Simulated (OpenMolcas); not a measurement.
**A workflow on HNC (hydrogen isocyanide)**

Aim: the energy (UHF/STO-3G), then a single-point energy (CASSCF(2,2)/STO-3G), then the energy (CASPT2(2,2)/STO-3G), then a single-point energy (SC-NEVPT2(2,2)/STO-3G), then the energy (MRCI(2,2)/STO-3G) of HNC (hydrogen isocyanide). 

The calculation is run with OpenMolcas 26.06.

### Step 1. The structure to begin with

HNC: 3 atoms, total charge 0, spin state singlet. SMILES: `[C-]#[NH+]`. The N2–H3 distance was set to 1.746 Å, away from the relaxed value. At this shape a bond of the SMILES string is far longer than usual.

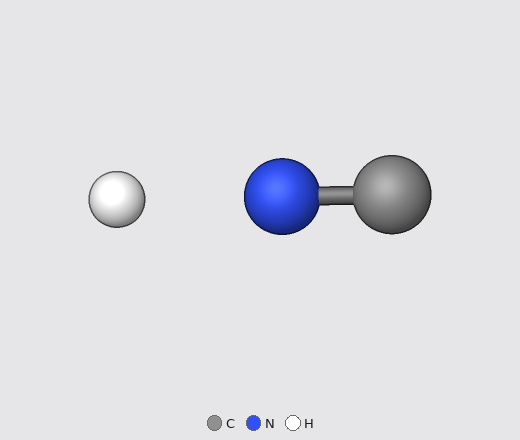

Viewed from a chosen angle; carbon grey, nitrogen blue, hydrogen white.

### Step 2. A single-point energy at UHF/STO-3G (run 1)

File step1.input:

```
* CHN Hartree-Fock

&GATEWAY
 BasLib=$CurrDir
 Coord
 3
 bohr
 C     -1.97024735     2.79332891    -0.76319991
 N     -0.73812702     1.04816683    -0.28577950
 H      1.11767852    -1.58472433     0.43293626
 Basis=STO-3G
 Group=NoSym

&SEWARD

&SCF
 UHF
 Scramble=0.25
 PrOrbitals=1 1
```

The basis set STO-3G is read from a file made from the Basis Set Exchange's data (not shown).

Started as:

```sh
$ export MOLCAS_MEM=1860
$ pymolcas step1.input > step1.log
```

What it wrote:

```text
--- Start Module: gateway ---
[...]
--- Stop Module: gateway /rc=_RC_ALL_IS_WELL_ ---
--- Start Module: seward ---
[...]
      Basis functions           11
--- Stop Module: seward /rc=_RC_ALL_IS_WELL_ ---
--- Start Module: scf ---
[...]
       Convergence after  26 Iterations
[...]
::    Total SCF energy                                -91.4699271868
[...]
      Total spin, S                                     0.4672071080
[...]
      Total electronic charge=   14.000000
      Total            charge=   -0.000000
[...]
      Dipole Moment (debye):
      Origin of the operator (angstrom)=   -0.6436    0.9130   -0.2493
                   X=  1.2290E+00               Y= -1.7436E+00               Z=  4.7595E-01           Total=  2.1857E+00
      Quadrupole Moment (debye*angstrom):
[...]
--- Stop Module: scf /rc=_RC_ALL_IS_WELL_ ---
[...]
```

Run time: 1.7 s. Hardware: 1 thread of Arm Neoverse V2, shared host; peak memory 0.37 GiB.

### Step 3. A single-point energy at CASSCF(2,2)/STO-3G (run 2)

File step2.inp:

```
&GATEWAY
 BasLib=$CurrDir
 Coord
 3
 bohr
 C     -1.97024735     2.79332891    -0.76319991
 N     -0.73812702     1.04816683    -0.28577950
 H      1.11767852    -1.58472433     0.43293626
 Basis=STO-3G
 Group=NoSym

&SEWARD

&RASSCF
 FileOrb=$CurrDir/step1.UnaOrb
 Spin=1
 Nactel=2 0 0
 Inactive=6
 Ras2=2
 OrbListing=Nothing
 OrbAppear=Compact
```

The basis set STO-3G is read from a file made from the Basis Set Exchange's data (not shown).

Started as:

```sh
$ export MOLCAS_MEM=1860
$ pymolcas step2.inp > step2.log
```

What it wrote:

```text
--- Start Module: gateway ---
[...]
--- Stop Module: gateway /rc=_RC_ALL_IS_WELL_ ---
--- Start Module: seward ---
[...]
      Basis functions           11
--- Stop Module: seward /rc=_RC_ALL_IS_WELL_ ---
--- Start Module: rasscf ---
[...]
      Number of active orbitals                  2
[...]
      Spin quantum number                      0.0
[...]
      Active orbitals                            2
[...]
      Number of CSFs                             3
[...]
      Number of root(s) required                 1
[...]
      Convergence after  9 iterations
[...]
      printout of CI-coefficients larger than  0.05 for root  1
      energy=     -91.504548
      conf/sym  11     Coeff  Weight
             1  20   0.95052 0.90348
             3  02  -0.31067 0.09652
      Natural orbitals and occupation numbers for root  1
      sym 1:   1.806968   0.193032
      ************************************************************************************************************************
      *                                                    Final results                                                     *
[...]
::    RASSCF root number  1 Total energy:    -91.50454788
[...]
      Total electronic charge=   14.000000
      Total            charge=   -0.000000
[...]
      Dipole Moment (debye):
      Origin of the operator (angstrom)=   -0.6436    0.9130   -0.2493
                   X=  1.3831E+00               Y= -1.9619E+00               Z=  5.3567E-01           Total=  2.4595E+00
      Quadrupole Moment (debye*angstrom):
[...]
--- Stop Module: rasscf /rc=_RC_ALL_IS_WELL_ ---
[...]
```

Wall time 1.4 s (1 thread of Arm Neoverse V2, shared host); peak memory 0.37 GiB.

### Step 4. A single-point energy at CASPT2(2,2)/STO-3G (run 3)

File step3.inp:

```
>>> EXPORT MOLCAS_PRINT=2

&GATEWAY
  BasLib=$CurrDir
  Coord
  3
  bohr
  C     -1.97024735     2.79332891    -0.76319991
  N     -0.73812702     1.04816683    -0.28577950
  H      1.11767852    -1.58472433     0.43293626
  Basis=STO-3G
  Group=NoSym

&SEWARD

&RASSCF
  FileOrb=$CurrDir/step2.RasOrb
  Spin=1
  Nactel=2 0 0
  Inactive=6
  Ras2=2
  OrbListing=Nothing
  OrbAppear=Compact

&CASPT2
  Imaginary=0.1
  Frozen=2
```

The basis set STO-3G is read from a file made from the Basis Set Exchange's data (not shown).

Started as:

```sh
$ export MOLCAS_MEM=1860
$ pymolcas step3.inp > step3.log
```

What it wrote:

```text
--- Start Module: gateway ---
[...]
--- Stop Module: gateway /rc=_RC_ALL_IS_WELL_ ---
[...]
      Basis functions           11
[...]
--- Start Module: rasscf ---
[...]
      Number of active orbitals                  2
[...]
      Spin quantum number                      0.0
[...]
      Active orbitals                            2
[...]
      Number of CSFs                             3
[...]
      Number of root(s) required                 1
[...]
      Convergence after  4 iterations
[...]
      printout of CI-coefficients larger than  0.05 for root  1
      energy=     -91.504548
      conf/sym  11     Coeff  Weight
             1  20   0.95052 0.90348
             3  02  -0.31067 0.09652
      Natural orbitals and occupation numbers for root  1
      sym 1:   1.806968   0.193032
      ************************************************************************************************************************
      *                                                    Final results                                                     *
[...]
::    RASSCF root number  1 Total energy:    -91.50454788
[...]
      Total electronic charge=   14.000000
      Total            charge=   -0.000000
[...]
      Dipole Moment (debye):
      Origin of the operator (angstrom)=   -0.6436    0.9130   -0.2493
                   X=  1.3831E+00               Y= -1.9619E+00               Z=  5.3566E-01           Total=  2.4595E+00
      Quadrupole Moment (debye*angstrom):
[...]
--- Stop Module: rasscf /rc=_RC_ALL_IS_WELL_ ---
--- Start Module: caspt2 ---
[...]
 ###    WARNING: User changed nr of frozen orbitals.                         ###
 ###############################################################################
[...]
      E2 (Variational):          -0.1346961293
      Total energy:             -91.6392440066
[...]
      Reference weight:           0.93129
[...]
::    CASPT2 Root  1     Total energy:    -91.63924401
[...]
--- Stop Module: caspt2 /rc=_RC_ALL_IS_WELL_ ---
[...]
```

Run time: 1.4 s. Hardware: 1 thread of Arm Neoverse V2, shared host; peak memory 0.37 GiB.

### Step 5. A single-point energy at SC-NEVPT2(2,2)/STO-3G (run 4)

File step4.inp:

```
* CHN NEVPT2

&GATEWAY
 BasLib=$CurrDir
 Coord
 3
 bohr
 C     -1.97024735     2.79332891    -0.76319991
 N     -0.73812702     1.04816683    -0.28577950
 H      1.11767852    -1.58472433     0.43293626
 Basis=STO-3G
 Group=NoSym

&SEWARD

&RASSCF
 FileOrb=$CurrDir/step2.RasOrb
 Spin=1
 Nactel=2 0 0
 Inactive=6
 Ras2=2
 OrbListing=Nothing
 OrbAppear=Compact

&CASPT2
 SC-NEVPT2
 Frozen=2
```

The basis set STO-3G is read from a file made from the Basis Set Exchange's data (not shown).

Started as:

```sh
$ export MOLCAS_MEM=1860
$ pymolcas step4.inp > step4.log
```

What it wrote:

```text
--- Start Module: gateway ---
[...]
--- Stop Module: gateway /rc=_RC_ALL_IS_WELL_ ---
[...]
      Basis functions           11
[...]
--- Start Module: rasscf ---
[...]
      Number of active orbitals                  2
[...]
      Spin quantum number                      0.0
[...]
      Active orbitals                            2
[...]
      Number of CSFs                             3
[...]
      Number of root(s) required                 1
[...]
      Convergence after  4 iterations
[...]
      printout of CI-coefficients larger than  0.05 for root  1
      energy=     -91.504548
      conf/sym  11     Coeff  Weight
             1  20   0.95052 0.90348
             3  02  -0.31067 0.09652
      Natural orbitals and occupation numbers for root  1
      sym 1:   1.806968   0.193032
      ************************************************************************************************************************
      *                                                    Final results                                                     *
[...]
::    RASSCF root number  1 Total energy:    -91.50454788
[...]
      Total electronic charge=   14.000000
      Total            charge=   -0.000000
[...]
      Dipole Moment (debye):
      Origin of the operator (angstrom)=   -0.6436    0.9130   -0.2493
                   X=  1.3831E+00               Y= -1.9619E+00               Z=  5.3566E-01           Total=  2.4595E+00
      Quadrupole Moment (debye*angstrom):
[...]
--- Stop Module: rasscf /rc=_RC_ALL_IS_WELL_ ---
--- Start Module: caspt2 ---
[...]
 ###    WARNING: User changed nr of frozen orbitals.                         ###
 ###############################################################################
[...]
      E2 (Variational):          -0.1326090718
[...]
      E2 (Variational):          -0.1324252781
      Total energy:             -91.6369731555
[...]
      Reference weight:           0.93272
[...]
::    SC-NEVPT2 Root  1     Total energy:    -91.63697316
[...]
--- Stop Module: caspt2 /rc=_RC_ALL_IS_WELL_ ---
[...]
```

Wall time 1.4 s (1 thread of Arm Neoverse V2, shared host); peak memory 0.37 GiB.

### Step 6. The energy at MRCI(2,2)/STO-3G (run 5)

File step5.inp:

```
>>> EXPORT MOLCAS_PRINT=2

&gateway
  baslib
  $CurrDir
  coord
  3
  bohr
  C     -1.97024735     2.79332891    -0.76319991
  N     -0.73812702     1.04816683    -0.28577950
  H      1.11767852    -1.58472433     0.43293626
  basis
  STO-3G
  group
  NoSym

&seward

&rasscf
  fileorb
  $CurrDir/step2.RasOrb
  spin
  1
  nactel
  2 0 0
  inactive
  6
  ras2
  2
  orblisting
  Nothing
  orbappear
  Compact

&motra
  lumorb
  frozen
  2

&guga
  electrons
  10
  spin
  1
  inactive
  4
  active
  2
  ciall
  1

&mrci
  sdci
```

The basis set STO-3G is read from a file made from the Basis Set Exchange's data (not shown).

Started as:

```sh
$ export MOLCAS_MEM=1860
$ pymolcas step5.inp > step5.log
```

What it wrote:

```text
--- Start Module: gateway ---
[...]
--- Stop Module: gateway /rc=_RC_ALL_IS_WELL_ ---
[...]
      Basis functions           11
[...]
      Number of active orbitals                  2
[...]
      Spin quantum number                      0.0
[...]
      Active orbitals                            2
[...]
      Number of CSFs                             3
[...]
      Number of root(s) required                 1
[...]
      Convergence after  4 iterations
[...]
      printout of CI-coefficients larger than  0.05 for root  1
      energy=     -91.504548
      conf/sym  11     Coeff  Weight
             1  20   0.95052 0.90348
             3  02  -0.31067 0.09652
      Natural orbitals and occupation numbers for root  1
      sym 1:   1.806968   0.193032
      ************************************************************************************************************************
      *                                                    Final results                                                     *
[...]
::    RASSCF root number  1 Total energy:    -91.50454788
[...]
      Dipole Moment (debye):
      Origin of the operator (angstrom)=   -0.6436    0.9130   -0.2493
                   X=  1.3831E+00               Y= -1.9619E+00               Z=  5.3566E-01           Total=  2.4595E+00
      Quadrupole Moment (debye*angstrom):
[...]
      *** WARNING: Default frozen orbitals is overwritten by user input.
      *** Default values:   2
[...]
--- Start Module: guga ---
[...]
--- Stop Module: guga /rc=_RC_ALL_IS_WELL_ ---
--- Start Module: mrci ---
[...]
       (But an ACPF correction will be computed)
       USE THE DEFAULT ACPF G-VALUE GFAC=  0.20000000000000001
[...]
                      CI ENERGY:   -91.64285828
[...]
                ACPF CORRECTION:    -0.01472355
[...]
      Total electronic charge=   14.000000
      Total            charge=   -0.000000
[...]
     ACPF CORRECTION:     -0.01472355
[...]
  CI State   1     Total energy:    -91.64285828     QDav:     -0.01890764     QACPF:     -0.01472355
[...]
--- Stop Module: mrci /rc=_RC_ALL_IS_WELL_ ---
[...]
```

It took 1.5 s on 1 thread of Arm Neoverse V2, shared host; peak memory 0.37 GiB.

### Step 7. What came out

| quantity | value |
| --- | --- |
| run 1, UHF/STO-3G: total energy | -91.46993 Eh |
| run 1, UHF/STO-3G: dipole moment | 2.19 D |
| run 1, UHF/STO-3G: HOMO energy | -10.53 eV |
| run 1, UHF/STO-3G: LUMO energy | 3.09 eV |
| run 1, UHF/STO-3G: HOMO–LUMO gap | 13.62 eV |
| run 1, UHF/STO-3G: ⟨S²⟩ | 0.685 |
| run 2, CASSCF(2,2)/STO-3G: total energy | -91.50455 Eh |
| run 2, CASSCF(2,2)/STO-3G: dipole moment (CASSCF density) | 2.46 D |
| run 3, CASPT2(2,2)/STO-3G: total energy | -91.63924 Eh |
| run 3, CASPT2(2,2)/STO-3G: dipole moment (CASSCF density) | 2.46 D |
| run 4, SC-NEVPT2(2,2)/STO-3G: total energy | -91.63697 Eh |
| run 4, SC-NEVPT2(2,2)/STO-3G: dipole moment (CASSCF density) | 2.46 D |
| run 5, MRCI(2,2)/STO-3G: total energy | -91.64286 Eh |
| run 5, MRCI(2,2)/STO-3G: dipole moment (CASSCF density) | 2.46 D |

In words: ⟨S²⟩ (run 1, UHF/STO-3G) is 0.69 where a pure singlet has 0.00: the reference is spin-contaminated.
